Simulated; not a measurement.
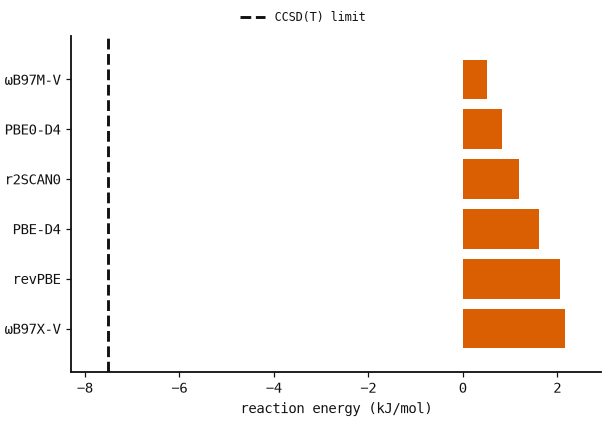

Electronic reaction energy of AlSiNH₆O ([OH][AlH][NH][SiH3]) + TiNH₄O₂F ([NH2][Ti]([OH])([OH])[F]) → AlSiNH₅F ([F][AlH][NH][SiH3]) + TiNH₅O₃ ([NH2][Ti]([OH])([OH])[OH]) (SMILES in brackets) at several levels (functionals in def2-TZVPP unless a basis is named), isolated molecules at PBE0-D4 triple-zeta geometries, minima by their frequencies, no zero-point or thermal terms. The line is frozen-core CCSD(T) at the basis limit (MP2 extrapolated from triple and quadruple zeta, plus CCSD(T) less MP2 in a smaller set). No dispersion term is added to r2SCAN0 and revPBE.

What range do the values span, the line included?

From −7.5 kJ/mol (CCSD(T) limit) to 2.2 kJ/mol (ωB97X-V).

Which level comes closest to the line (CCSD(T) limit), and which misses most?

Closest ωB97M-V (0.5 kJ/mol), against −7.5 kJ/mol; farthest ωB97X-V (2.2 kJ/mol).

Caveats: no scalar relativity up to krypton; outer-core shells are correlated without core-valence functions, which makes the correlated values less sure; one conformer of each flexible molecule.
